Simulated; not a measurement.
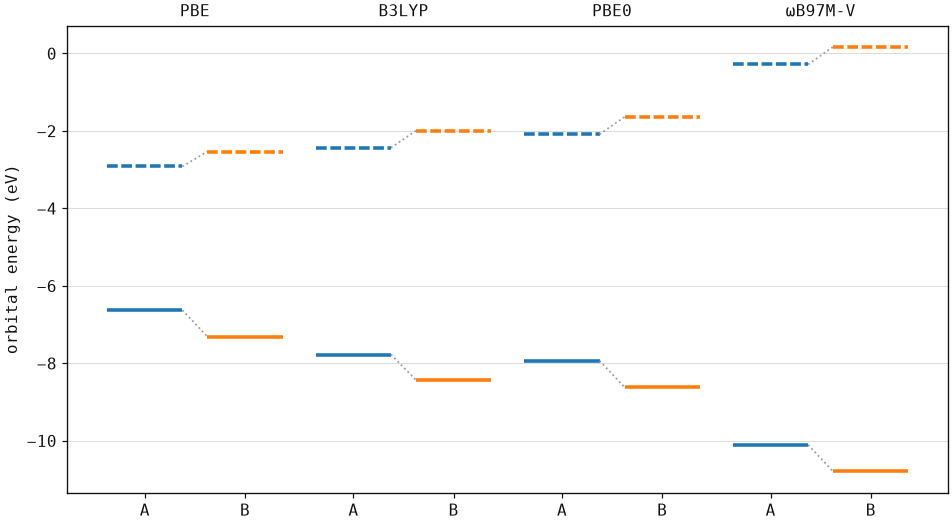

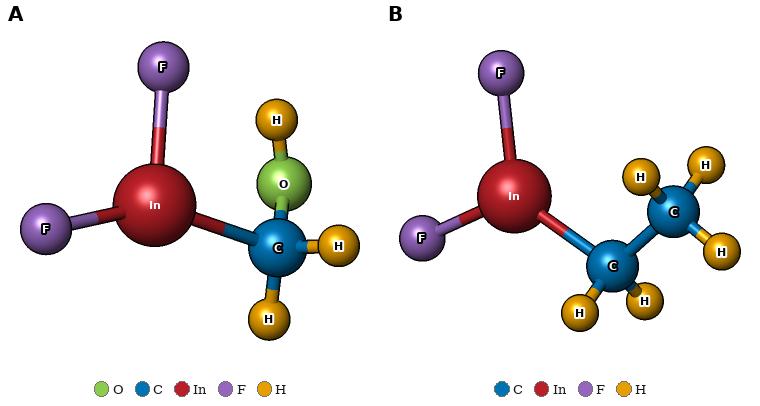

One change: A, CH₃F₂InO (SMILES O[CH2][In]([F])[F]), becomes B, C₂H₅F₂In (SMILES C[CH2][In]([F])[F]). OH on C is replaced by CH₃. HOMO (solid) and LUMO (dashed) computed in def2-TZVPP at PBE0-D4/def2-TZVP geometries, both minima by their frequencies, gas phase. Empty levels above zero depend strongly on the basis.

### What does the change do to HOMO and LUMO?

PBE: the HOMO falls by 0.68 eV, the LUMO rises by 0.39 eV, and the separation goes from 3.71 to 4.78 eV. B3LYP: the HOMO falls by 0.66 eV, the LUMO rises by 0.44 eV, and the separation goes from 5.34 to 6.44 eV. PBE0: the HOMO falls by 0.68 eV, the LUMO rises by 0.45 eV, and the separation goes from 5.85 to 6.98 eV. ωB97M-V: the HOMO falls by 0.69 eV, the LUMO rises by 0.46 eV, and the separation goes from 9.83 to 10.97 eV.

### Do the functionals agree on the effect?

They agree on the direction for both levels; the HOMO shift lies between −0.69 and −0.66 eV and the LUMO shift between 0.39 and 0.46 eV, while the separations themselves differ by up to 6.2 eV between functionals.

Note: core potentials past krypton; spin-orbit coupling is left out, and with In it can shift these values; one conformer of each flexible molecule.
